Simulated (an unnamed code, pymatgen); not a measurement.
# Powder pattern of Ba₂NaCu

Space group P6_3/mmc (no. 194), a = 4.9236 Å, c = 16.6190 Å.

| site | atom | x | y | z |
| --- | --- | --- | --- | --- |
| 4f | Ba | 1/3 | 2/3 | 0.1138 |
| 2b | Cu | 0 | 0 | 1/4 |
| 2d | Na | 1/3 | 2/3 | 3/4 |

The structure is made up (other elements in a known structure type) and was relaxed with DFT (PBE) in that symmetry; it need not be stable.

Q: Which lines appear with Cu Kα1 X-rays, λ = 1.54056 Å between 0° and 65°, and how strong are they (lines of intensity 1 or more; isotropic B of 0.89 Å² (Ba), 1.4 Å² (Cu) and 1.69 Å² (Na))?

| 2θ (°) | d (Å) | I | hkl |
| --- | --- | --- | --- |
| 10.638 | 8.3095 | 10.2 | 002 |
| 20.815 | 4.2640 | 11.1 | 100 |
| 21.369 | 4.1548 | 15.8 | 004 |
| 21.497 | 4.1302 | 60.5 | 101 |
| 23.430 | 3.7936 | 16.9 | 102 |
| 26.355 | 3.3789 | 100.0 | 103 |
| 30.004 | 2.9757 | 52.6 | 104 |
| 32.293 | 2.7698 | 8.6 | 006 |
| 34.176 | 2.6214 | 14.8 | 105 |
| 36.467 | 2.4618 | 57.1 | 110 |
| 38.093 | 2.3604 | 2.4 | 112 |
| 42.360 | 2.1320 | 1.7 | 200 |
| 42.655 | 2.1179 | 14.9 | 114 |
| 42.724 | 2.1146 | 9.4 | 201 |
| 43.529 | 2.0774 | 8.7 | 008 |
| 43.597 | 2.0743 | 20.7 | 107 |
| 43.802 | 2.0651 | 2.9 | 202 |
| 45.552 | 1.9897 | 20.5 | 203 |
| 47.919 | 1.8968 | 12.9 | 204 |
| 48.719 | 1.8675 | 1.2 | 108 |
| 49.495 | 1.8401 | 13.6 | 116 |
| 50.838 | 1.7945 | 4.3 | 205 |
| 57.104 | 1.6116 | 1.4 | 210 |
| 57.396 | 1.6041 | 7.5 | 211 |
| 58.047 | 1.5876 | 19.9 | 118 |
| 58.103 | 1.5863 | 8.3 | 207 |
| 58.269 | 1.5821 | 2.1 | 212 |
| 59.663 | 1.5484 | 3.6 | 1 0 10 |
| 59.705 | 1.5475 | 16.8 | 213 |
| 61.681 | 1.5025 | 10.9 | 214 |
| 64.170 | 1.4501 | 3.9 | 215 |

The strongest lines are 103 at 26.36°, 101 at 21.50° and 110 at 36.47°. Calculated with pymatgen: kinematic powder X-ray diffraction, neutral independent atoms without anomalous dispersion, Lorentz-polarisation factor of an unpolarised beam without monochromator.

Intensity goes as |F|² × multiplicity × Lorentz-polarisation factor, with F = Σ f exp(−B s²) × Σ exp 2πi(hx + ky + lz) over the elements, s = sin θ/λ (f in electrons):

| hkl | s (Å⁻¹) | Ba: f·T × phase sum | Cu: f·T × phase sum | Na: f·T × phase sum | abs F | m | LP | I |
| --- | --- | --- | --- | --- | --- | --- | --- | --- |
| 103 | 0.148 | 47.09 × (-2.91) | 24.68 × (0.00) | 8.74 × (-1.73) | 152.1 | 12 | 35.6 | 100.0 |
| 004 | 0.120 | 49.18 × (-3.84) | 25.88 × (2.00) | 9.23 × (2.00) | 118.8 | 2 | 55.3 | 15.8 |
| 200 | 0.235 | 40.26 × (-2.00) | 20.61 × (2.00) | 7.13 × (-1.00) | 46.4 | 6 | 12.7 | 1.7 |

For 103, |F| is 60 % of what all atoms in phase would give; for 200 it is 21 %.

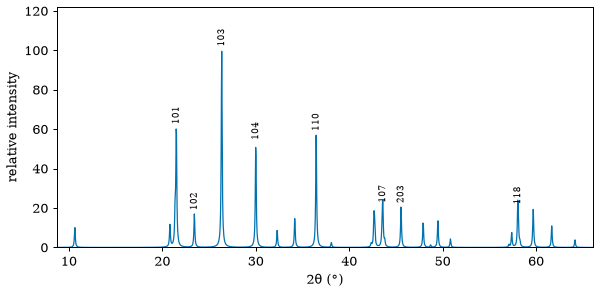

The lines, drawn with a common width; the strongest carry their indices.

What the underlying runs cost (Ba2NaCu), all on 4 threads of AMD EPYC 9B45 (Zen 5), shared host:

| program | run | level | atoms | k-mesh | cutoff | wall time |
| --- | --- | --- | --- | --- | --- | --- |
| pymatgen | X-ray powder pattern | – | – | – | – | 0.91 s |
| unnamed code | cell relaxation | PBE, spin-polarised | 8 | 7×7×2 | 420 eV | 21 s |

[A formula made up here can match a known compound.]
